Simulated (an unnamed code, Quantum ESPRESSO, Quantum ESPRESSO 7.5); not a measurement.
## Ti(0001), 4 layers, one monolayer of C on hcp sites: vacuum level and surface dipole

Aim: the work function of each face of Ti(0001), 4 layers, one monolayer of C on hcp sites, and how it moves with functional, pseudopotentials and boundary condition.

Program: Quantum ESPRESSO 7.5. Level of theory: plane-wave DFT, PBE, GBRV ultrasoft pseudopotentials (geometry and cross-check by the unnamed code with PAW datasets; geometry under PBE). Results are calculated unless marked as measured.

## Step 1: The structure

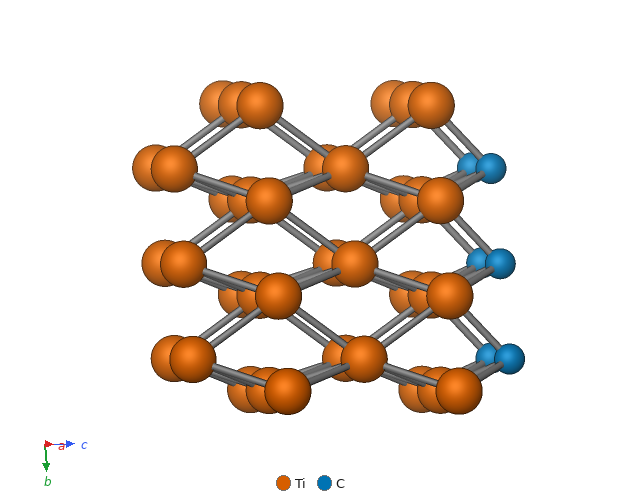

Start, viewed from the side, with the c axis across the page; titanium orange, carbon blue. 2×3×1 cells are drawn. Bonds to atoms that aren't drawn are left out. Some periodic images of atoms are drawn too.

The cell holds 5 atoms: 4 Ti and 1 C. Its edges and angles: a = 2.950 Å, b = 2.950 Å, c = 26.027 Å, α = 90.0°, β = 90.0°, γ = 60.0°. It derives from Ti. Vacuum lies along c.

## Step 2: Geometry from the unnamed code

A relaxation in the unnamed code fixes the structure of this slab for the runs on it.

input.yaml

```yaml
crystal:
  lattice:
    - [2.95, 0.0, 0.0]
    - [1.475, 2.5547749412, 0.0]
    - [0.0, 0.0, 26.0269]
  atoms:
    - { symbol: Ti, position: [0.6666666667, 0.6666666667, 0.3189008295] }
    - { symbol: Ti, position: [0.0, 0.0, 0.4088961805] }
    - { symbol: Ti, position: [0.6666666667, 0.6666666667, 0.4988915315] }
    - { symbol: Ti, position: [0.0, 0.0, 0.5888868824] }
    - { symbol: C, position: [0.6666666667, 0.6666666667, 0.6516540974] }
kpoints:
  mp_grid: { grid: [12, 12, 1] }
hamiltonian:
  xc: pbe
scf:
  occupations: { method: fermi_dirac, width: 0.1 }
  convergence: { dr2_threshold: 1.0e-08 }
efield:
  axis: 3
  dipole_correction: true
  ramp_position: 0.97
  ramp_width: 0.04
relax:
  f_tol: 0.01
  constraints: [{ sites: [0, 1] }]
output:
  write_potential: true
  write_density: true
  volumetric_format: npy
```

Launch:

```console
$ dft run input.yaml --threads 4 --pin off --max-ram 8192MiB --backend cpu --events-out ev --progress --plain --runs-dir out
```

Numbers of over 12 decimals in the logs are rounded to 6 here.

The program printed:

```text
Engine: dft, aarch64-unknown-linux-gnu
Pseudopotentials: kind: paw
Pseudopotential: Ti, paw, valence charge 12, recommended cutoff 420 eV (normal), Ti.paw
Pseudopotential: C, paw, valence charge 4, recommended cutoff 420 eV (normal), C.paw
Functional definition: PBE
  parameter kappa = 0.804
  parameter beta = 0.066725
  exchange = pbe_x(kappa = kappa, mu = beta*pi^2/3)
  correlation = pbe_c(beta = beta)
Crystal: 5 atoms, lattice volume = 196.154 Å³
Basis set: ecut = 420 eV, 3783 PW (Γ), exchange–correlation on 40×40×360 points (8 copies of the dense FFT grid, shifted against one another)
Bands: 32, of which v1, the nominal top of the filled ones, is band 26 counted from 1 (25 counted from 0)
Symmetry: 6 space group operations
Space group: P3m1 (ITA 156), of the structure as read, at distance tolerance 5.8e-5 Å
k-points: 19 of 144 (time reversal used)
Non-local potential: Ti, projectors of the file, l = 0: 3, l = 1: 2, l = 2: 3, l = 3: 1
Non-local potential: C, projectors of the file, l = 0: 2, l = 1: 2, l = 2: 1
PAW form: soft (Blöchl's): semilocal exchange-correlation on the pseudo side does not see the compensation charge
PAW one-centre angular grid: Ti, 590 points (default); XC on 64 Gauss nodes
PAW one-centre angular grid: C, 110 points (default); XC on 64 Gauss nodes
Initial density: superposition of atomic densities (neutral atoms: chi_scale 0, normalization atom), corrected by the library's trained network
Initial wavefunctions: pseudopotential atomic-orbital guess
Functional: x = pbe(κ = 0.804, μ = 0.219515), c = pbe(β = 0.066725)
SCF iter   1: F=—  HF=-10244.733577 eV  |F-HF|=—  |Δ(HF+E_count)|=         —  Δρ=1.11e-2  dr2=3.83e0  ethr=1.77e-3  p=-0.130 e·Å  D=-1.20e-1 V/Å  ΔV_dip=3.11 eV  dr2_dipole=1.60e0  V_vac-E_F(+/−)=7.16/4.05 eV  ⟨swp⟩=8.1  Hψ=2855  notcnv=0
efield: sawtooth ramp at fractional position 0.9700 (set: `efield.ramp_position`, or a place that a band, a saddle search or an elastic batch's reference lends), width 0.0400; the density the first Hamiltonian is built on has a dipole p = -0.130 e·Å; the dipole correction subtracts the counter field D = -1.20e-1 V/Å, which shifts the + side's vacuum level by +3.11 eV against the − side's; the planar-averaged density in the ramp window peaks in size at 4.4e-5 e/Å³
preconditioner: auto → LDOS  [metal: Δε(μ)=0.063 eV  Ē_g=2.900 eV  σ=0.100 eV  W_gap=0.15  n_scr=18 (ndim 8)  ℏωp=11.9 eV  f_vac=0.531  D(μ)=8.14/eV (n_scr^D=88)  β→1.0]
SCF iter   2: F=—  HF=-10244.681067 eV  |F-HF|=—  |Δ(HF+E_count)|=   5.25e-2  Δρ=3.96e-3  dr2=7.41e-2  ethr=1.77e-3  p=-0.090 e·Å  D=-8.33e-2 V/Å  ΔV_dip=2.17 eV  dr2_dipole=2.11e-2  V_vac-E_F(+/−)=6.53/4.36 eV  ⟨swp⟩=1.3  Hψ=775  notcnv=0
SCF iter   3: F=—  HF=-10244.678040 eV  |F-HF|=—  |Δ(HF+E_count)|=   3.03e-3  Δρ=1.13e-3  dr2=7.89e-3  ethr=1.42e-4  p=-0.096 e·Å  D=-8.86e-2 V/Å  ΔV_dip=2.30 eV  dr2_dipole=8.46e-4  V_vac-E_F(+/−)=6.68/4.38 eV  ⟨swp⟩=2.3  Hψ=876  notcnv=0
SCF iter   4: F=—  HF=-10244.677704 eV  |F-HF|=—  |Δ(HF+E_count)|=   3.36e-4  Δρ=2.34e-4  dr2=2.55e-4  ethr=1.52e-5  p=-0.094 e·Å  D=-8.64e-2 V/Å  ΔV_dip=2.25 eV  dr2_dipole=1.52e-5  V_vac-E_F(+/−)=6.64/4.40 eV  ⟨swp⟩=2.0  Hψ=830  notcnv=0
SCF iter   5: F=—  HF=-10244.677740 eV  |F-HF|=—  |Δ(HF+E_count)|=   3.57e-5  Δρ=1.09e-4  dr2=3.67e-5  ethr=4.91e-7  p=-0.093 e·Å  D=-8.61e-2 V/Å  ΔV_dip=2.24 eV  dr2_dipole=3.23e-8  V_vac-E_F(+/−)=6.65/4.41 eV  ⟨swp⟩=2.5  Hψ=973  notcnv=0
SCF iter   6: F=—  HF=-10244.677754 eV  |F-HF|=—  |Δ(HF+E_count)|=   1.43e-5  Δρ=3.90e-5  dr2=4.35e-6  ethr=7.05e-8  p=-0.093 e·Å  D=-8.59e-2 V/Å  ΔV_dip=2.23 eV  dr2_dipole=1.07e-7  V_vac-E_F(+/−)=6.65/4.41 eV  ⟨swp⟩=2.2  Hψ=949  notcnv=0
SCF iter   7: F=—  HF=-10244.677785 eV  |F-HF|=—  |Δ(HF+E_count)|=   3.12e-5  Δρ=1.68e-5  dr2=9.64e-7  ethr=8.37e-9  p=-0.093 e·Å  D=-8.57e-2 V/Å  ΔV_dip=2.23 eV  dr2_dipole=4.72e-8  V_vac-E_F(+/−)=6.65/4.42 eV  ⟨swp⟩=2.8  Hψ=986  notcnv=0
SCF iter   8: F=—  HF=-10244.677785 eV  |F-HF|=—  |Δ(HF+E_count)|=   2.03e-7  Δρ=5.73e-6  dr2=1.49e-7  ethr=1.85e-9  p=-0.093 e·Å  D=-8.57e-2 V/Å  ΔV_dip=2.23 eV  dr2_dipole=8.11e-9  V_vac-E_F(+/−)=6.65/4.42 eV  ⟨swp⟩=2.6  Hψ=1080  notcnv=0
SCF iter   9: F=-10244.677786 eV  HF=-10244.677786 eV  |F-HF|=1.39e-8  |Δ(HF+E_count)|=   1.03e-7  Δρ=1.43e-6  dr2=6.03e-9  ethr=1.92e-11  p=-0.093 e·Å  D=-8.56e-2 V/Å  ΔV_dip=2.23 eV  dr2_dipole=2.46e-10  V_vac-E_F(+/−)=6.65/4.42 eV  ⟨swp⟩=8.6  Hψ=4843  notcnv=0
SCF 1 converged in 9 iterations: F = -10244.677786 eV  dr2 = 6.03e-9
  greatest PAW one-centre occupation: 0.999 electrons in one spin orbital (limit 2), on the Ti atom at site 1 (counted from 0), in its partial waves of l = 0
relax step   1: F+E_penalty+E_count = -10244.67778559 eV  Δ(F+E_penalty+E_count) = +0.000e0 eV  max|allowed force component| = 2.876e0 eV/Å  Δτ_max = 0.0000 Å  (9 SCF iters, accepted)
Initial density: handed on by an earlier stage of this run
Initial wavefunctions: those handed on with the density
SCF iter   1: F=—  HF=-10246.745941 eV  |F-HF|=—  |Δ(HF+E_count)|=         —  Δρ=3.97e-2  dr2=4.18e1  ethr=3.10e-3  p=-0.093 e·Å  D=-8.56e-2 V/Å  ΔV_dip=2.23 eV  dr2_dipole=1.78e1  V_vac-E_F(+/−)=6.80/4.57 eV  ⟨swp⟩=5.2  Hψ=1723  notcnv=0
efield: sawtooth ramp at fractional position 0.9700 (set: `efield.ramp_position`, or a place that a band, a saddle search or an elastic batch's reference lends), width 0.0400; the density the first Hamiltonian is built on has a dipole p = -0.093 e·Å; the dipole correction subtracts the counter field D = -8.56e-2 V/Å, which shifts the + side's vacuum level by +2.23 eV against the − side's; the planar-averaged density in the ramp window peaks in size at 7.1e-6 e/Å³
preconditioner: auto → LDOS  [metal: Δε(μ)=0.067 eV  Ē_g=3.287 eV  σ=0.100 eV  W_gap=0.16  n_scr=18 (ndim 8)  ℏωp=11.9 eV  f_vac=0.536  D(μ)=5.80/eV (n_scr^D=18)  β→1.0]
SCF iter   2: F=—  HF=-10247.997485 eV  |F-HF|=—  |Δ(HF+E_count)|=    1.25e0  Δρ=6.30e-2  dr2=1.69e2  ethr=3.10e-3  p=-0.152 e·Å  D=-1.40e-1 V/Å  ΔV_dip=3.64 eV  dr2_dipole=8.28e1  V_vac-E_F(+/−)=7.68/4.05 eV  ⟨swp⟩=3.9  Hψ=1409  notcnv=0  recentre
SCF iter   3: F=—  HF=-10245.842713 eV  |F-HF|=—  |Δ(HF+E_count)|=    2.15e0  Δρ=1.93e-2  dr2=1.30e1  ethr=3.10e-3  p=-0.098 e·Å  D=-9.05e-2 V/Å  ΔV_dip=2.36 eV  dr2_dipole=5.60e0  V_vac-E_F(+/−)=6.83/4.48 eV  ⟨swp⟩=2.7  Hψ=1115  notcnv=0
SCF iter   4: F=—  HF=-10245.675222 eV  |F-HF|=—  |Δ(HF+E_count)|=   1.67e-1  Δρ=4.68e-3  dr2=2.11e-1  ethr=3.10e-3  p=-0.097 e·Å  D=-8.93e-2 V/Å  ΔV_dip=2.32 eV  dr2_dipole=8.14e-2  V_vac-E_F(+/−)=6.68/4.35 eV  ⟨swp⟩=1.8  Hψ=759  notcnv=0
[...]
SCF iter   9: F=—  HF=-10246.402917 eV  |F-HF|=—  |Δ(HF+E_count)|=   2.22e-6  Δρ=1.70e-5  dr2=1.26e-6  ethr=3.35e-7  p=-0.097 e·Å  D=-8.95e-2 V/Å  ΔV_dip=2.33 eV  dr2_dipole=2.84e-7  V_vac-E_F(+/−)=6.73/4.40 eV  ⟨swp⟩=1.6  Hψ=683  notcnv=0
SCF iter  10: F=—  HF=-10246.402953 eV  |F-HF|=—  |Δ(HF+E_count)|=   3.59e-5  Δρ=4.55e-6  dr2=2.84e-7  ethr=2.42e-9  p=-0.097 e·Å  D=-8.94e-2 V/Å  ΔV_dip=2.33 eV  dr2_dipole=9.11e-8  V_vac-E_F(+/−)=6.73/4.40 eV  ⟨swp⟩=3.1  Hψ=1026  notcnv=0
SCF iter  11: F=—  HF=-10246.402953 eV  |F-HF|=—  |Δ(HF+E_count)|=   4.97e-8  Δρ=1.27e-6  dr2=1.05e-8  ethr=5.45e-10  p=-0.097 e·Å  D=-8.94e-2 V/Å  ΔV_dip=2.33 eV  dr2_dipole=2.93e-10  V_vac-E_F(+/−)=6.73/4.40 eV  ⟨swp⟩=1.8  Hψ=696  notcnv=0
SCF iter  12: F=-10246.402953 eV  HF=-10246.402953 eV  |F-HF|=6.04e-9  |Δ(HF+E_count)|=   5.00e-9  Δρ=5.02e-7  dr2=1.36e-9  ethr=1.92e-11  p=-0.097 e·Å  D=-8.94e-2 V/Å  ΔV_dip=2.33 eV  dr2_dipole=2.24e-12  V_vac-E_F(+/−)=6.73/4.40 eV  ⟨swp⟩=9.6  Hψ=4063  notcnv=0
SCF 3 converged in 12 iterations: F = -10246.402953 eV  dr2 = 1.36e-9
relax step   3: F+E_penalty+E_count = -10246.40295270 eV  Δ(F+E_penalty+E_count) = -7.348e-1 eV  max|allowed force component| = 9.017e-1 eV/Å  Δτ_max = 0.1950 Å  (12 SCF iters, accepted)
[...]
relax step   4: F+E_penalty+E_count = -10246.44651323 eV  Δ(F+E_penalty+E_count) = -4.356e-2 eV  max|allowed force component| = 4.854e-1 eV/Å  Δτ_max = 0.1944 Å  (9 SCF iters, accepted)
[...]
relax step   5: F+E_penalty+E_count = -10246.44635938 eV  Δ(F+E_penalty+E_count) = +1.538e-4 eV  max|allowed force component| = 2.635e-1 eV/Å  Δτ_max = 0.1826 Å  (10 SCF iters, rejected (line search))
[...]
relax step   6: F+E_penalty+E_count = -10246.45736151 eV  Δ(F+E_penalty+E_count) = -1.085e-2 eV  max|allowed force component| = 2.642e-2 eV/Å  Δτ_max = 0.0689 Å  (10 SCF iters, accepted)
SCF iter   1: F=—  HF=-10246.457512 eV  |F-HF|=—  |Δ(HF+E_count)|=         —  Δρ=4.68e-4  dr2=2.05e-3  ethr=4.65e-5  p=-0.089 e·Å  D=-8.21e-2 V/Å  ΔV_dip=2.14 eV  dr2_dipole=1.38e-6  V_vac-E_F(+/−)=6.53/4.39 eV  ⟨swp⟩=1.3  Hψ=920  notcnv=0
efield: sawtooth ramp at fractional position 0.9700 (set: `efield.ramp_position`, or a place that a band, a saddle search or an elastic batch's reference lends), width 0.0400; the density the first Hamiltonian is built on has a dipole p = -0.089 e·Å; the dipole correction subtracts the counter field D = -8.21e-2 V/Å, which shifts the + side's vacuum level by +2.14 eV against the − side's; the planar-averaged density in the ramp window peaks in size at 4.6e-6 e/Å³
preconditioner: auto → LDOS  [metal: Δε(μ)=0.016 eV  Ē_g=3.100 eV  σ=0.100 eV  W_gap=0.04  n_scr=18 (ndim 8)  ℏωp=11.9 eV  f_vac=0.551  D(μ)=7.31/eV (n_scr^D=62)  β→1.0]
SCF iter   2: F=—  HF=-10246.457406 eV  |F-HF|=—  |Δ(HF+E_count)|=   1.07e-4  Δρ=2.76e-4  dr2=6.20e-4  ethr=3.95e-6  p=-0.089 e·Å  D=-8.25e-2 V/Å  ΔV_dip=2.15 eV  dr2_dipole=3.95e-6  V_vac-E_F(+/−)=6.54/4.39 eV  ⟨swp⟩=2.0  Hψ=910  notcnv=0
SCF iter   3: F=—  HF=-10246.457388 eV  |F-HF|=—  |Δ(HF+E_count)|=   1.81e-5  Δρ=6.96e-5  dr2=2.87e-5  ethr=1.19e-6  p=-0.089 e·Å  D=-8.22e-2 V/Å  ΔV_dip=2.14 eV  dr2_dipole=7.57e-10  V_vac-E_F(+/−)=6.53/4.39 eV  ⟨swp⟩=2.0  Hψ=831  notcnv=0
SCF iter   4: F=—  HF=-10246.457408 eV  |F-HF|=—  |Δ(HF+E_count)|=   2.06e-5  Δρ=1.59e-5  dr2=1.39e-6  ethr=5.52e-8  p=-0.089 e·Å  D=-8.22e-2 V/Å  ΔV_dip=2.14 eV  dr2_dipole=2.01e-7  V_vac-E_F(+/−)=6.53/4.39 eV  ⟨swp⟩=2.4  Hψ=944  notcnv=0
SCF iter   5: F=—  HF=-10246.457430 eV  |F-HF|=—  |Δ(HF+E_count)|=   2.21e-5  Δρ=4.75e-6  dr2=7.22e-8  ethr=2.68e-9  p=-0.089 e·Å  D=-8.22e-2 V/Å  ΔV_dip=2.14 eV  dr2_dipole=1.65e-8  V_vac-E_F(+/−)=6.53/4.39 eV  ⟨swp⟩=2.2  Hψ=863  notcnv=0
SCF iter   6: F=-10246.457430 eV  HF=-10246.457430 eV  |F-HF|=1.42e-8  |Δ(HF+E_count)|=   2.19e-8  Δρ=1.43e-6  dr2=6.30e-9  ethr=1.92e-11  p=-0.089 e·Å  D=-8.22e-2 V/Å  ΔV_dip=2.14 eV  dr2_dipole=2.69e-9  V_vac-E_F(+/−)=6.53/4.39 eV  ⟨swp⟩=10.1  Hψ=4302  notcnv=0
SCF 7 converged in 6 iterations: F = -10246.457430 eV  dr2 = 6.30e-9
relax step   7: F+E_penalty+E_count = -10246.45743030 eV  Δ(F+E_penalty+E_count) = -6.878e-5 eV  max|allowed force component| = 3.559e-3 eV/Å  Δτ_max = 0.0041 Å  (6 SCF iters, accepted)
NSCF: frozen V_eff on 19 k-points
the band table was solved once a step of the walk had ended and its energy, with any forces and stress, was formed, with the checks that follow a solve (2893 applications of the Hamiltonian). They found nothing against the state; the energy, forces and stress were not computed again (output.eigenvalues in the input reference)
WARN: The input density's exchange-correlation potential varies sharply where the density is thin. Do not read a vacuum level from v_tot or v_xc, or from such a field of the output density. On a cell that repeats whose density bears no net charge and no dipole along the vacuum's axis use v_es (v_loc + v_h of the components); under efield.dipole_correction with no amplitude use v_es + v_field, which holds any external [...]
SCF converged after 6 iterations
Free energy (F): -10246.457430 eV
Harris-Foulkes:  -10246.457430 eV  (|F-HF|=1.42e-8)
Internal energy: -10246.223754 eV  (E = F + TS)
E sigma→0 (E₀):  -10246.340592 eV
Entropy (-TS):   -0.233677 eV (-46.735 meV/atom)
Fermi energy:    1.619498 eV
Dipole field:    D = -0.082158 V/Å  (p = -0.089061 e·Å, saw-weighted, corrected)
Work function:   Φ+ = 6.5284 eV   Φ− = 4.3901 eV
Levels:          The Fermi level and band energies are counted from a zero that moves with the ramp; work functions are not
--- Per-component energies (eV) ---
  E_band       = -1195.449395
  E_kinetic    = 1180.507354
  E_local      = -57295.813773  (includes V_loc(G=0)·N_el)
  E_nonlocal   = 61.706223
  E_hartree    = 28048.871056
  E_xc         = -437.000766
  E_vxc        = -545.925535  (∫ρ·V_xc dr)
  E_paw        = -4290.118194  (= ΣΔE_a)
  E_vpaw       = -691.275973  (= ΣTr[D̂ρ^β])
  E_aug_tail   = 0.000486  (compensation charges beyond the density's cutoff)
  E_efield     = 0.003659  (sawtooth field / dipole correction)
  E_vefield    = -2.386759  (∫n·V_field dr)
  E_ewald      = 22485.620202
  E_smearing   = -0.233677  (= −TS)
  E_closure    = -0.000000  (closes the sum)
  Σ components = -10246.457430   (vs F -10246.457430, Δ=0.00e0)
--- Forces (eV/Å), atoms counted from 1 ---
  atom   1  Ti     0.00000000     0.00000000     0.40478266
  atom   2  Ti     0.00000000    -0.00000000    -0.40133073
  atom   3  Ti    -0.00000000     0.00000000    -0.00284972
  atom   4  Ti     0.00000000    -0.00000000     0.00290065
  atom   5  C      0.00000000     0.00000000    -0.00355865
  max |Σ_I F_I| component: 5.58e-5 eV/Å
--- Band table (eV; the first three rows and the last of 19) ---
  k-point 0: bands = [... 22 lower, 0.1344, 1.1697, 1.5824, 2.1309, 2.3816, 2.3816, 2.4099, 2.4099, ... 2 higher]
  k-point 1: bands = [... 22 lower, 0.2249, 1.1934, 1.6058, 1.8820, 2.1860, 2.3560, 2.4700, 2.4938, ... 2 higher]
  k-point 2: bands = [... 22 lower, 0.4640, 1.1272, 1.3996, 1.6575, 1.8190, 2.1671, 2.4607, 2.7184, ... 2 higher]
  k-point 18: bands = [... 22 lower, 0.8943, 0.9962, 1.0846, 1.2863, 1.5332, 1.7396, 1.8979, 2.0347, ... 2 higher]
--- Relaxed structure (7 steps of the walk, 6 accepted, 0 SCFs on fresh bases) ---
  F+E_penalty+E_count = -10246.45743030 eV   max|allowed force component| = 3.559e-3 eV/Å
  atoms:
    - { symbol: Ti, position: [0.666667, 0.666667, 0.3189008295] }
    - { symbol: Ti, position: [-2.22044604937956e-17, -2.2204460493795604e-17, 0.408896] }
    - { symbol: Ti, position: [0.666667, 0.666667, 0.496079] }
    - { symbol: Ti, position: [-1.3264228936276012e-17, -2.2204460493795604e-17, 0.596791] }
    - { symbol: C, position: [0.666667, 0.666667, 0.628096] }
```

Elapsed: 17 s, on 4 threads of Arm Neoverse V2, shared host; peak memory 0.48 GiB.

The steps of the relaxation:

```tsv
step	energy less that of the first step (eV)	largest force component (eV/Å)
1	0.0000	2.8764
2	-0.9904	2.6248
3	-1.7252	0.9017
4	-1.7687	0.4854
5	-1.7686	0.2635
6	-1.7796	0.0264
7	-1.7796	0.0036
```

Relaxation step 5 was tried and not accepted.

Forces are held to the 6 operations that the run works with; a distortion that breaks them can't arise in this run.

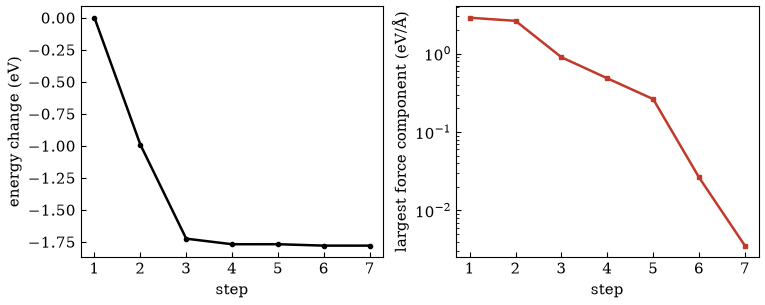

Energy and largest force along the relaxation.

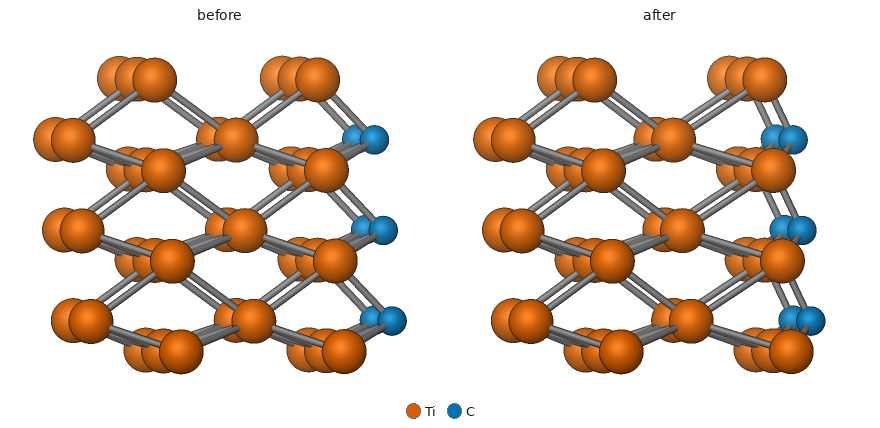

Before and after, at one scale. Bonds to atoms that aren't drawn are left out.

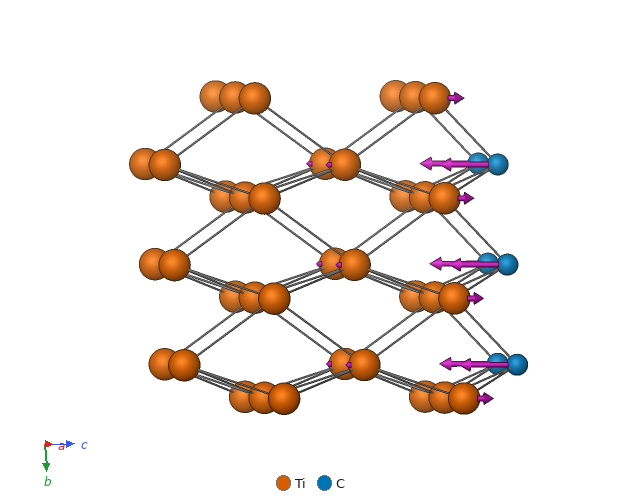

Displacements in the relaxation, exaggerated; the longest in the cell stands for 0.61 Å. Bonds to atoms that aren't drawn are left out. 2×3×1 cells are drawn. Some periodic images of atoms are drawn too.

The atoms that moved most (Å):

```tsv
atom	dx	dy	dz	length
C5	0.000	0.000	-0.613	0.613
Ti4	0.000	0.000	0.206	0.206
Ti3	0.000	0.000	-0.073	0.073
```

The relaxed structure:

```xyz
5
Lattice="2.9500 0.0000 0.0000 1.4750 2.5548 0.0000 0.0000 0.0000 26.0269" Properties=species:S:1:pos:R:3
Ti    2.9500    1.7032    8.3000
Ti    0.0000    0.0000   10.6423
Ti    2.9500    1.7032   12.9114
Ti    0.0000    0.0000   15.5326
C     2.9500    1.7032   16.3474
```

The relaxation lowers the energy by 356 meV an atom. Held were the atoms numbered 1 and 2; the forces quoted are those on the free ones.

Read from the output:

| Property | Result |
| --- | --- |
| free energy | -10246.4574 eV |
| energy at zero smearing | -10246.3406 eV |
| smearing term TS | 0.2337 eV |
| Fermi energy | 1.619 eV |
| symmetry operations | 6 |
| work function of the upper face | 6.528 eV |
| work function of the lower face | 4.390 eV |
| dipole along the normal | -0.08906 e·Å |

(Part 1 of 6 ends here.)

[Logs are printed without paths, hosts, clocks, repeated set-up lines and the standing remarks that a program may print on its own settings, such as how far it seeks lower states.]

[Hosts, paths, dates, database ids (printed as entryN), source tags and the programs' standing remarks are cut or masked in the printed files.]

[Maps of the electrostatic potential energy from the unnamed code leave out the sawtooth potential of an applied field or a dipole correction, so their vacuum need not be flat; planar profiles and work functions include it.]
